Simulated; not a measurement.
# doublet [C2H4]+: levels of theory compared

We compute a comparison of 6 runs (U-r2SCAN/STO-3G, U-r2SCAN0/STO-3G, RPA@PBE/STO-3G, UCCSDT(Q)/STO-3G, UCCSDT/STO-3G, UCCSD(T)/STO-3G) of doublet [C2H4]+. 

Program for the calculation: unnamed code.

37 further runs of the same task are left out: 7 that didn't finish, 30 set aside as unsound or not needed.

### Step 1. Starting point

[C2H4]+: 6 atoms, total charge +1, spin state doublet. SMILES of the parent species: `[CH2][CH2]`. The shape is that of a GFN2-xTB optimisation. This is one conformer, not always the lowest. That shape belongs to the parent species and isn't relaxed for this state.

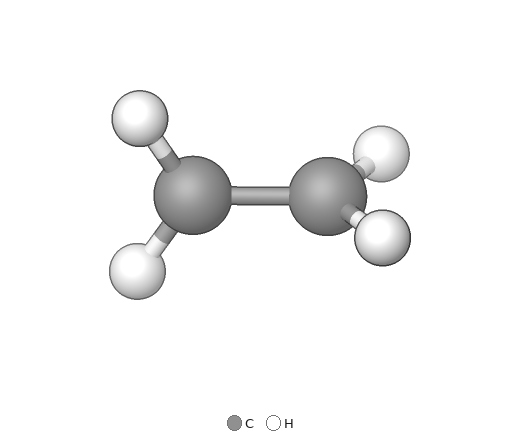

Viewed from a chosen angle; carbon grey, hydrogen white.

### Step 2. A single-point energy at U-r2SCAN/STO-3G (run 1)

File run.yaml:

```yaml
crystal:
  periodic: [false, false, false]
  atoms:
    - {symbol: C, position_ang: [-0.163600, -0.682450, -0.099890]}
    - {symbol: C, position_ang: [0.165950, 0.682780, 0.091800]}
    - {symbol: H, position_ang: [-1.183560, -1.010810, -0.236620]}
    - {symbol: H, position_ang: [0.588590, -1.457930, -0.094630]}
    - {symbol: H, position_ang: [0.393070, 1.338980, -0.735770]}
    - {symbol: H, position_ang: [0.199560, 1.129430, 1.075110]}
basis:
  gaussian:
    orbitals: STO-3G
total_charge: 1
magnetization:
  spin_polarized: true
  initial_magnetization: 1
hamiltonian:
  xc: r2scan
accuracy: high
```

On the command line:

```console
$ dft run run.yaml --threads 1 --pin off --max-ram 2610MiB --events-out events.jsonl --progress --plain --runs-dir runs
```

Standard output:

```text
Warning: RAYON_NUM_THREADS=1 ignored (pool sized by the plan → 1); use --threads N
Functional definition: r2SCAN
  name "r2SCAN"
  parameter k0 = 0.174
  parameter k1 = 0.065
  parameter a1 = 4.9479
  exchange = r2scan_x(k0 = k0, k1 = k1, a1 = a1)
  correlation = r2scan_c
231 factors; integrals over basis functions are off by at most 7.3e-9 eV
mean field evaluation 1: about -2100.0459 eV, gradient 5.1e0 eV
mean field evaluation 2: about -2099.4152 eV, gradient 1.1e1 eV
mean field evaluation 4: about -2100.2589 eV, gradient 1.7e0 eV
mean field evaluation 8: about -2100.2819 eV, gradient 5.4e-1 eV
mean field evaluation 16: about -2100.2219 eV, gradient 1.4e-3 eV
mean field evaluation 32: about -2100.1644 eV, gradient 2.2e-1 eV
mean field -2100.22193168 eV, -77.1817324077 hartree, gradient 2.7e-8 eV, S^2 0.765994; 3 other end points of the search recorded, 0 dependent functions left out
reference -2100.22193253 eV, -77.1817324389 hartree; 8, 7 occupied and 6, 7 virtual orbitals, 231 factors
Total energy: -2100.22193253 eV, -77.1817324389 hartree
```

It took 6.6 s on 1 thread of Arm Neoverse V1, shared host; peak memory 0.19 GiB.

### Step 3. A single-point energy at U-r2SCAN0/STO-3G (run 2)

File in.yaml:

```yaml
crystal:
  periodic: [false, false, false]
  atoms:
    - symbol: C
      position_ang: [-0.163600, -0.682450, -0.099890]
    - symbol: C
      position_ang: [0.165950, 0.682780, 0.091800]
    - symbol: H
      position_ang: [-1.183560, -1.010810, -0.236620]
    - symbol: H
      position_ang: [0.588590, -1.457930, -0.094630]
    - symbol: H
      position_ang: [0.393070, 1.338980, -0.735770]
    - symbol: H
      position_ang: [0.199560, 1.129430, 1.075110]
basis:
  gaussian: {orbitals: STO-3G}
total_charge: 1
magnetization: {spin_polarized: true, initial_magnetization: 1}
hamiltonian: {xc: {name: r2SCAN0}}
accuracy: high
```

On the command line:

```console
$ dft run in.yaml --threads 1 --pin off --max-ram 2610MiB --events-out events.jsonl --progress --plain --runs-dir runs
```

Standard output:

```text
Warning: RAYON_NUM_THREADS=1 ignored (pool sized by the plan → 1); use --threads N
Functional definition: r2SCAN0
  name "r2SCAN0"
  parameter a = 0.25
[... 3 set-up lines as earlier in the session ...]
  exchange = (1 - a)*r2scan_x(k0 = k0, k1 = k1, a1 = a1) + a*exact_x
[... 1 set-up line as earlier in the session ...]
231 factors; integrals over basis functions are off by at most 7.3e-9 eV
mean field evaluation 1: about -2099.8945 eV, gradient 4.4e0 eV
mean field evaluation 2: about -2100.0875 eV, gradient 1.9e0 eV
mean field evaluation 4: about -2100.1209 eV, gradient 5.9e-1 eV
mean field evaluation 8: about -2100.0842 eV, gradient 2.1e-3 eV
mean field evaluation 16: about -2100.0842 eV, gradient 5.6e-5 eV
mean field evaluation 32: about -2100.1180 eV, gradient 1.8e-3 eV
mean field -2100.11799361 eV, -77.1779127541 hartree, gradient 2.6e-8 eV, S^2 0.756673; 4 other end points of the search recorded, 0 dependent functions left out
reference -2100.11799426 eV, -77.1779127780 hartree; 8, 7 occupied and 6, 7 virtual orbitals, 231 factors
Total energy: -2100.11799426 eV, -77.1779127780 hartree
```

Wall time 13 s (1 thread of Arm Neoverse V1, shared host); peak memory 0.19 GiB.

Runs 3 to 5 aren't shown in full; the table further down has their settings and results.

### Step 4. The energy at UCCSD(T)/STO-3G (run 6)

File molecule.yaml:

```yaml
crystal:
  periodic: [false, false, false]
  atoms:
    - {symbol: C, position_ang: [-0.163600, -0.682450, -0.099890]}
    - {symbol: C, position_ang: [0.165950, 0.682780, 0.091800]}
    - {symbol: H, position_ang: [-1.183560, -1.010810, -0.236620]}
    - {symbol: H, position_ang: [0.588590, -1.457930, -0.094630]}
    - {symbol: H, position_ang: [0.393070, 1.338980, -0.735770]}
    - {symbol: H, position_ang: [0.199560, 1.129430, 1.075110]}
basis:
  gaussian:
    orbitals: STO-3G
total_charge: 1
magnetization:
  spin_polarized: true
  initial_magnetization: 1
correlation:
  method: ccsd_t
  frozen_orbitals: {C: 1, H: 0}
accuracy: high
scf:
  omitted_lower_state_checks: [cluster_reference, increment]
```

On the command line:

```console
$ dft run molecule.yaml --threads 1 --pin off --max-ram 2610MiB --events-out events.jsonl --progress --plain --runs-dir runs
```

Standard output:

```text
Warning: RAYON_NUM_THREADS=1 ignored (pool sized by the plan → 1); use --threads N
[... 12 lines left out ...]
2 core orbitals not correlated: weight in the atoms' cores, before any rotation towards them, 1.000 or more for the frozen orbitals, at most 0.000 for the correlated occupied ones
[... 32 lines left out ...]
Total energy: -2091.35471498 eV, -76.8558682042 hartree
Checks for a lower state left out: cluster_reference, increment
```

Wall time 0.22 s (1 thread of Arm Neoverse V1, shared host).

### Step 5. All runs side by side

| run | level | frozen core orbitals | energy (Eh) | ⟨S²⟩ | wall time |
| --- | --- | --- | --- | --- | --- |
| 1 | U-r2SCAN/STO-3G | – | -77.181732 | 0.766 | 6.6 s |
| 2 | U-r2SCAN0/STO-3G | – | -77.177913 | 0.757 | 13 s |
| 3 | RPA@PBE/STO-3G | 2 | -76.946727 | 0.757 | 2.9 s |
| 4 | UCCSDT(Q)/STO-3G | 2 | -76.856264 | 0.763 | 1.1 s |
| 5 | UCCSDT/STO-3G | 2 | -76.856120 | 0.763 | 0.83 s |
| 6 | UCCSD(T)/STO-3G | 2 | -76.855868 | 0.763 | 0.22 s |

### Step 6. What came out

| quantity | value |
| --- | --- |
| run 6: total energy | -76.85587 Eh |
| run 6: correlation energy (2 core orbitals frozen) | -108.4 mEh |
| run 6: (T) correction | -1.40 mEh |
| run 6: ⟨S²⟩ of the reference determinant | 0.763 |
| run 6: T1 diagnostic | 0.053 |

What this shows: Totals of different functionals can't be ranked against each other. In runs 1, 2, 3, 4, 5, 6 the basis is minimal, so the values are rough. All runs together took 25 s, the longest 13 s.
